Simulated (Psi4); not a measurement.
## Run report: B₂H₂F₂ (charge −1), excited-state calculation

B₂H₂F₂, charge −1, multiplicity 2, computed with TDA (wB97X-D3(BJ))/3-21G, UKS, sfX2C (Psi4 1.11).

The geometry comes from this level: GFN2-xTB.

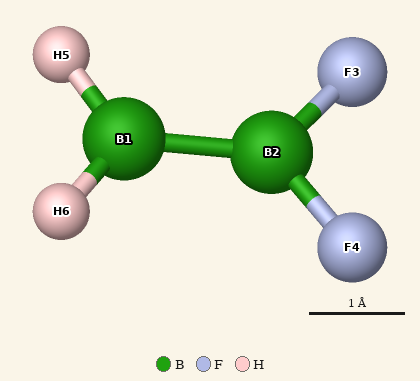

**Figure 1.** The input geometry (ball-and-stick view, seen at a tilt; atoms are numbered from 1 in the order of the input). Bond lengths as drawn: B–B 1.57 Å, B–F 1.42 Å and B–H 1.21 Å.

Key numbers

- outcome: converged
- total energy: −249.537791 hartree
- dispersion energy: −0.005544 hartree
- basis functions: 40
- ⟨S²⟩: 0.751
- lowest excitation: 4.57 eV
- hardware: 1 thread of Intel Xeon (Granite Rapids), 192 GiB of memory available, shared host
- wall time: 15 s
- peak memory: 0.35 GiB

Notes

Settings noted for this run: dft_nuclear_scheme set to treutler; df_basis_scf set to def2-universal-jkfit.

Input file (job.in)
```
memory 1600 MB

molecule {
  -1 2
  B     -0.328080     0.752540    -0.220650
  B      0.279650    -0.638840     0.187100
  F     -0.051890    -1.911440    -0.340810
  F      1.272820    -0.892150     1.164420
  H     -1.179650     0.888680    -1.067510
  H      0.007150     1.801210     0.277450
  symmetry c1
}

set {
  basis              3-21G
  reference          uks
  tdscf_states       10
  tdscf_tda          true
  dft_nuclear_scheme treutler
  df_basis_scf       def2-universal-jkfit
  relativistic       x2c
}

energy('td-wb97x-d3bj')
```

Launch command:
```bash
psi4 -i job.in -o job.out -n 1
```

Output
```
Psi4 1.11 release

Relativistic analytic gradients are not implemented yet, re-routing to finite differences.

   => Loading Basis Set <=

    Name: 3-21G
    Role: ORBITAL
    Keyword: BASIS

   => WB97X-D3BJ: Empirical Dispersion <=

        s6 =       1.000000
        s8 =       0.264100
        a1 =       0.000000
        a2 =       5.495900

         ---------------------------------------------------------
                                   SCF
                              UKS Reference
                        1 Threads,   1525 MiB Core
         ---------------------------------------------------------

  ==> Geometry <==

    Molecular point group: c1
    Full point group: C1

    Geometry (in Angstrom), charge = -1, multiplicity = 2:

       Center              X                  Y                   Z               Mass
    ------------   -----------------  -----------------  -----------------  -----------------
         B           -0.674372041479     1.547319759959    -0.454108346983    11.009305360000
         B           -0.066642041479     0.155939759959    -0.046358346983    11.009305360000
         F           -0.398182041479    -1.116660240041    -0.574268346983    18.998403162730
         F            0.926527958521    -0.097370240041     0.930961653017    18.998403162730
         H           -1.525942041479     1.683459759959    -1.300968346983     1.007825032230
         H           -0.339142041479     2.595989759959     0.043991653017     1.007825032230

  Running in c1 symmetry.

  Rotational constants: A =      0.33646  B =      0.26500  C =      0.14824 [cm^-1]
  Rotational constants: A =  10086.92457  B =   7944.43457  C =   4444.19904 [MHz]
  Nuclear repulsion =   91.248502597413122

  Charge       = -1
  Multiplicity = 2
  Electrons    = 31
  Nalpha       = 16
  Nbeta        = 15

  ==> Algorithm <==

  SCF Algorithm Type is DF.
  DIIS enabled.
  MOM disabled.
  Fractional occupation disabled.
  Guess Type is SAD.
  Energy threshold   = 1.00e-06
  Density threshold  = 1.00e-06
  Integral threshold = 1.00e-12

  ==> Primary Basis <==

  Basis Set: 3-21G
    Blend: 3-21G
    Number of shells: 24
    Number of basis functions: 40
    Number of Cartesian functions: 40
    Spherical Harmonics?: false
    Max angular momentum: 1

  ==> DFT Potential <==

   => LibXC <=

    Version 7.1.2

   => Composite Functional: WB97X-D3BJ <=

    wB97X-V with D3(BJ) instead of VV10 dispersion

    Deriv               =              1
    GGA                 =           TRUE
    Meta                =          FALSE

    Exchange Hybrid     =           TRUE
    MP2 Hybrid          =          FALSE

   => Exchange-Correlation Functionals <=

    1.0000   wB97X-V range-separated functional

   => Exact (HF) Exchange <=

    0.8330            HF,LR [omega = 0.3000]
    0.1670               HF

   => LibXC Density Thresholds  <==

    XC_HYB_GGA_XC_WB97X_V:  1.00E-14

   => Molecular Quadrature <=

    Radial Scheme          =       TREUTLER
    Pruning Scheme         =           NONE
    Nuclear Scheme         =       TREUTLER

    Blocking Scheme        =         OCTREE
    BS radius alpha        =              1
    Pruning alpha          =              1
    Radial Points          =             75
    Spherical Points       =            302
    Total Points           =         129307
    Total Blocks           =           1017
    Max Points             =            254
    Max Functions          =             39
    Weights Tolerance      =       1.00E-15

   => Loading Basis Set <=

    Name: DEF2-UNIVERSAL-JKFIT
    Role: JKFIT
    Keyword: DF_BASIS_SCF

   => Loading Basis Set <=

    Name: (3-21G AUX)
    Role: DECON
    Keyword: BASIS_RELATIVISTIC

  ==> Integral Setup <==

  DFHelper Memory: AOs need 0.016 GiB; user supplied 1.002 GiB.
  SCF_SUBTYPE=INCORE selected. In-core MEM_DF algorithm will be used.
  Using in-core AOs.

  ==> MemDFJK: Density-Fitted J/K Matrices <==

    J tasked:                   Yes
    K tasked:                   Yes
    wK tasked:                  Yes
    Omega:                3.000E-01
    Memory [MiB]:              1025
    Algorithm:                 Core
    Schwarz Cutoff:           1E-12
    Mask sparsity (%):       3.5000
    Fitting Condition:        1E-10

   => Auxiliary Basis Set <=

  Basis Set: DEF2-UNIVERSAL-JKFIT
    Blend: DEF2-UNIVERSAL-JKFIT
    Number of shells: 112
    Number of basis functions: 404
    Number of Cartesian functions: 404
    Spherical Harmonics?: false
    Max angular momentum: 4

  Cached 100.0% of DFT collocation blocks in 0.116 [GiB].

 OEINTS: Using relativistic (X2C) overlap, kinetic, and potential integrals.
         ------------------------------------------------------------
         Spin-Free X2C Integrals at the One-Electron Level (SFX2C-1e)
         ------------------------------------------------------------

  ==> X2C Options <==

    Computational Basis: 3-21G
    X2C Basis: (3-21G AUX)
    The X2C Hamiltonian will be computed in the X2C Basis

    Comparing only 40 out of 66 elements of H_Dirac

    The 1-norm of |H_X2C - H_Dirac| is: 20.372792893953

    WARNING: The X2C and Dirac Hamiltonians have substatially different eigenvalues!
             This is probably caused by the recontraction of the basis set.

  Minimum eigenvalue in the overlap matrix is 8.9131559088E-03.
  Reciprocal condition number of the overlap matrix is 2.3522911163E-03.
    Using symmetric orthogonalization.

  ==> Pre-Iterations <==

  SCF Guess: Superposition of Atomic Densities via on-the-fly atomic UHF (no occupation information).

   -------------------------
    Irrep   Nso     Nmo
   -------------------------
     A         40      40
   -------------------------
    Total      40      40
   -------------------------

  ==> Iterations <==

                           Total Energy        Delta E     RMS |[F,P]|

   @DF-UKS iter SAD:  -248.33113122315743   -2.48331e+02   0.00000e+00
   @DF-UKS iter   1:  -249.45201285334281   -1.12088e+00   1.09461e-02 DIIS/ADIIS
   @DF-UKS iter   2:  -249.51119016163332   -5.91773e-02   7.75527e-03 DIIS/ADIIS
   @DF-UKS iter   3:  -249.53662575530436   -2.54356e-02   1.37012e-03 DIIS/ADIIS
   @DF-UKS iter   4:  -249.53773204711680   -1.10629e-03   2.44039e-04 DIIS/ADIIS
   @DF-UKS iter   5:  -249.53778730839468   -5.52613e-05   3.12844e-05 DIIS
   @DF-UKS iter   6:  -249.53779031351499   -3.00512e-06   1.45432e-05 DIIS
   @DF-UKS iter   7:  -249.53779092727291   -6.13758e-07   4.28995e-06 DIIS
   @DF-UKS iter   8:  -249.53779101027331   -8.30004e-08   1.76184e-06 DIIS
   @DF-UKS iter   9:  -249.53779101585147   -5.57816e-09   9.51854e-07 DIIS
  Energy and wave function converged.

  ==> Post-Iterations <==

   Electrons on quadrature grid:
      Nalpha   =   15.9999947025 ; deviation = -5.297e-06
      Nbeta    =   14.9999932038 ; deviation = -6.796e-06
      Ntotal   =   30.9999879063 ; deviation = -1.209e-05

   @Spin Contamination Metric:   1.299841883E-03
   @S^2 Expected:                7.500000000E-01
   @S^2 Observed:                7.512998419E-01
   @S   Expected:                5.000000000E-01
   @S   Observed:                5.000000000E-01

    Orbital Energies [Eh]
    ---------------------

    Alpha Occupied:

       1A    -24.428342     2A    -24.428034     3A     -6.646802
       4A     -6.525183     5A     -1.089555     6A     -1.052436
       7A     -0.445092     8A     -0.392520     9A     -0.355450
      10A     -0.331332    11A     -0.310683    12A     -0.272058
      13A     -0.253175    14A     -0.195166    15A     -0.188965
      16A     -0.037062

    Alpha Virtual:

      17A      0.381601    18A      0.445384    19A      0.504126
      20A      0.517087    21A      0.578562    22A      0.701852
      23A      0.761623    24A      0.786996    25A      0.815633
      26A      0.848316    27A      0.909334    28A      0.915251
      29A      0.999922    30A      1.366101    31A      1.478470
      32A      1.514101    33A      2.172763    34A      2.305444
      35A      2.307731    36A      2.314191    37A      2.445682
      38A      2.455441    39A      3.964734    40A      4.001415

    Beta Occupied:

       1A    -24.427242     2A    -24.426934     3A     -6.645320
       4A     -6.521278     5A     -1.086661     6A     -1.049510
       7A     -0.430799     8A     -0.379524     9A     -0.353624
      10A     -0.319703    11A     -0.305536    12A     -0.260939
      13A     -0.251707    14A     -0.191438    15A     -0.180065

    Beta Virtual:

      16A      0.236343    17A      0.421136    18A      0.448427
      19A      0.511145    20A      0.524491    21A      0.585973
      22A      0.706154    23A      0.775878    24A      0.790963
      25A      0.817381    26A      0.875289    27A      0.910735
      28A      0.926074    29A      1.005642    30A      1.374499
      31A      1.480094    32A      1.514070    33A      2.178579
      34A      2.306986    35A      2.313251    36A      2.315316
      37A      2.446613    38A      2.457123    39A      3.966948
      40A      4.004518

    Final Occupation by Irrep:
              A
    DOCC [    15 ]
    SOCC [     1 ]
    NA   [    16 ]
    NB   [    15 ]

  @DF-UKS Final Energy:  -249.53779101585147

   => Energetics <=

    Nuclear Repulsion Energy =             91.2485025974131219
    One-Electron Energy =                -533.5084812392638014
    Two-Electron Energy =                 213.8794386707415924
    DFT Exchange-Correlation Energy =     -21.1517070661059776
    Empirical Dispersion Energy =          -0.0055439786363869
    VV10 Nonlocal Energy =                  0.0000000000000000
    Total Energy =                       -249.5377910158514680

  UHF NO Occupations:
  HONO-2 :   14  A 1.9998926
  HONO-1 :   15  A 1.9995705
  HONO-0 :   16  A 1.0000000
  LUNO+0 :   17  A 0.0004295
  LUNO+1 :   18  A 0.0001074
  LUNO+2 :   19  A 0.0000691
  LUNO+3 :   20  A 0.0000308

Computation Completed

Properties will be evaluated at   0.000000,   0.000000,   0.000000 [a0]

Properties computed using the SCF density matrix

 Multipole Moments:

 ------------------------------------------------------------------------------------
     Multipole            Electronic (a.u.)      Nuclear  (a.u.)        Total (a.u.)
 ------------------------------------------------------------------------------------

 L = 1.  Multiply by 2.5417464519 to convert [e a0] to [Debye]
 Dipole X            :          2.1785823           -1.5402047            0.6383776
 Dipole Y            :         -4.9934879            3.5327916           -1.4606963
 Dipole Z            :          1.4667193           -1.0375927            0.4291266
 Magnitude           :                                                    1.6508511

 ------------------------------------------------------------------------------------

	total time  =          5 seconds =       0.08 minutes

******************************************************************************************
**********                               WARNING                                **********
**********       The names of excited state variables changed between 1.5       **********
**********     and 1.6. For a quick solution, remove the symmetry specifier     **********
**********   from the variable name. For full details, see 'Notes on Psivars'   **********
**********                        in the documentation.                         **********
******************************************************************************************

         ---------------------------------------------------------
                         TDSCF excitation energies
         ---------------------------------------------------------

  ==> Options <==

     Residual threshold  : 1.0000e-04
     Initial guess       : denominators
     Reference           : UHF
     Solver type         : TDA (Davidson)

  ==> Requested Excitations <==

      10 singlet states with A symmetry

  ==> Seeking the lowest 10 singlet states with A symmetry

                         Generalized Davidson Solver

  ==> Options <==

    Max number of iterations        = 60
    Eigenvector tolerance           = 1.0000e-04
    Max number of expansion vectors = 2000

  => Iterations <=
                           Max[D[value]]     Max[|R|]   # vectors
  DavidsonSolver iter   1:   3.41795e-01  1.04849e-01     40
  DavidsonSolver iter   2:   9.97052e-03  2.83587e-02     50
  DavidsonSolver iter   3:   5.51445e-04  5.86822e-03     60
  DavidsonSolver iter   4:   2.14672e-05  1.24256e-03     70
  DavidsonSolver iter   5:   1.01539e-06  5.26124e-04     78
  DavidsonSolver iter   6:   5.17455e-08  1.23899e-04     82
  DavidsonSolver iter   7:   2.94344e-09  4.87082e-05     83      Converged

******************************************************************************************
**********                               WARNING                                **********
**********  Length-gauge rotatory strengths are **NOT** gauge-origin invariant  **********
******************************************************************************************

                                    Excitation Energy         Total Energy        Oscillator Strength             Rotatory Strength
     #   Sym: GS->ES (Trans)        au              eV              au          au (length)    au (velocity)    au (length)    au (velocity)
    ---- -------------------- --------------- --------------- --------------- --------------- --------------- --------------- ---------------
     1        A->A (1 A)       0.16800         4.57141        -249.36979       0.0050          0.0005          0.0001          0.0001
     2        A->A (1 A)       0.18424         5.01356        -249.35355       0.0000          0.0000          0.0001          0.0000
     3        A->A (1 A)       0.21636         5.88740        -249.32143       0.2355          0.0305          0.0007          0.0002
     4        A->A (1 A)       0.24734         6.73044        -249.29045       0.0000          0.0000         -0.0011         -0.0005
     5        A->A (1 A)       0.26777         7.28638        -249.27002       0.0000          0.0000          0.0000          0.0000
     6        A->A (1 A)       0.29010         7.89392        -249.24769       0.0143          0.0020          0.0000         -0.0000
     7        A->A (1 A)       0.30575         8.31986        -249.23204       0.0098          0.0092          0.0000         -0.0000
     8        A->A (1 A)       0.31452         8.55845        -249.22327       0.0110          0.0002         -0.0000          0.0000
     9        A->A (1 A)       0.32667         8.88901        -249.21113       0.0004          0.0036         -0.0002         -0.0001
     10       A->A (1 A)       0.33630         9.15123        -249.20149       0.0408          0.0125          0.0000         -0.0000

Contributing excitations
Only contributions with abs(coeff) > 1.00e-01 will be printed:

Excited State    1 (1 A):   0.16800 au   271.22 nm f = 0.0050
Alpha orbitals:
  Sums of squares: Xssq =  3.247594e-03
Beta orbitals:
  Sums of squares: Xssq =  9.967524e-01
     15a (b) ->  16a (b)    0.989616 (97.934%)

Excited State    2 (1 A):   0.18424 au   247.30 nm f = 0.0000
Alpha orbitals:
  Sums of squares: Xssq =  4.783782e-03
Beta orbitals:
  Sums of squares: Xssq =  9.952162e-01
     14a (b) ->  16a (b)   -0.984764 (96.976%)
     14a (b) ->  17a (b)   -0.129778 ( 1.684%)

Excited State    3 (1 A):   0.21636 au   210.59 nm f = 0.2355
Alpha orbitals:
  Sums of squares: Xssq =  9.793827e-01
     16a (a) ->  17a (a)    0.983950 (96.816%)
Beta orbitals:
  Sums of squares: Xssq =  2.061729e-02

Excited State    4 (1 A):   0.24734 au   184.21 nm f = 0.0000
Alpha orbitals:
  Sums of squares: Xssq =  9.956682e-01
     16a (a) ->  18a (a)   -0.996551 (99.311%)
Beta orbitals:
  Sums of squares: Xssq =  4.331777e-03

Excited State    5 (1 A):   0.26777 au   170.16 nm f = 0.0000
Alpha orbitals:
  Sums of squares: Xssq =  1.007025e-03
Beta orbitals:
  Sums of squares: Xssq =  9.989930e-01
     13a (b) ->  16a (b)   -0.966352 (93.384%)
     13a (b) ->  17a (b)    0.232086 ( 5.386%)

Excited State    6 (1 A):   0.29010 au   157.06 nm f = 0.0143
Alpha orbitals:
  Sums of squares: Xssq =  3.996670e-02
     12a (a) ->  17a (a)    0.163954 ( 2.688%)
Beta orbitals:
  Sums of squares: Xssq =  9.600333e-01
     12a (b) ->  16a (b)    0.956263 (91.444%)
     12a (b) ->  17a (b)   -0.191808 ( 3.679%)

Excited State    7 (1 A):   0.30575 au   149.02 nm f = 0.0098
Alpha orbitals:
  Sums of squares: Xssq =  1.740683e-01
     15a (a) ->  17a (a)    0.172608 ( 2.979%)
     16a (a) ->  19a (a)   -0.206899 ( 4.281%)
     16a (a) ->  20a (a)   -0.302988 ( 9.180%)
Beta orbitals:
  Sums of squares: Xssq =  8.259317e-01
      8a (b) ->  16a (b)    0.131167 ( 1.720%)
     11a (b) ->  16a (b)    0.810700 (65.723%)
     15a (b) ->  17a (b)   -0.372063 (13.843%)

Excited State    8 (1 A):   0.31452 au   144.87 nm f = 0.0110
Alpha orbitals:
  Sums of squares: Xssq =  9.495222e-01
     15a (a) ->  17a (a)    0.528234 (27.903%)
     16a (a) ->  19a (a)    0.801461 (64.234%)
     16a (a) ->  21a (a)    0.124634 ( 1.553%)
Beta orbitals:
  Sums of squares: Xssq =  5.047782e-02
     15a (b) ->  17a (b)   -0.205638 ( 4.229%)

Excited State    9 (1 A):   0.32667 au   139.48 nm f = 0.0004
Alpha orbitals:
  Sums of squares: Xssq =  9.740908e-01
     15a (a) ->  17a (a)   -0.757060 (57.314%)
     16a (a) ->  19a (a)    0.499005 (24.901%)
     16a (a) ->  20a (a)   -0.374475 (14.023%)
Beta orbitals:
  Sums of squares: Xssq =  2.590916e-02
     11a (b) ->  16a (b)    0.145580 ( 2.119%)

Excited State   10 (1 A):   0.33630 au   135.48 nm f = 0.0408
Alpha orbitals:
  Sums of squares: Xssq =  7.396432e-01
     15a (a) ->  17a (a)    0.233764 ( 5.465%)
     16a (a) ->  19a (a)   -0.101220 ( 1.025%)
     16a (a) ->  20a (a)   -0.818691 (67.026%)
Beta orbitals:
  Sums of squares: Xssq =  2.603568e-01
      7a (b) ->  16a (b)    0.119742 ( 1.434%)
      8a (b) ->  16a (b)    0.273599 ( 7.486%)
     11a (b) ->  16a (b)   -0.371890 (13.830%)
     11a (b) ->  17a (b)    0.138004 ( 1.904%)
     15a (b) ->  17a (b)    0.100757 ( 1.015%)

******************************************************************************************
**********                               WARNING                                **********
**********       The names of excited state variables changed between 1.5       **********
**********     and 1.6. For a quick solution, remove the symmetry specifier     **********
**********   from the variable name. For full details, see 'Notes on Psivars'   **********
**********                        in the documentation.                         **********
******************************************************************************************

    Psi4 run time: 0:00:13.44
```

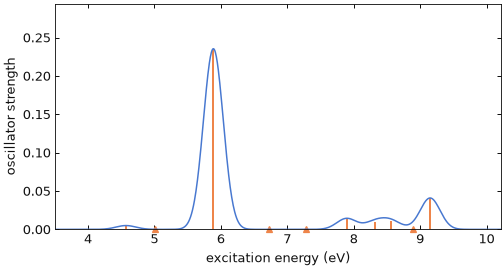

**Figure 2.** Computed excitations as sticks (degenerate states added up, dark ones marked on the axis), with a Gaussian envelope of 0.35 eV full width at half maximum, scaled to the tallest. Of the 10 states the lowest lies at 4.57 eV (f = 0.005); the strongest line is at 5.89 eV, or 211 nm (f = 0.235).
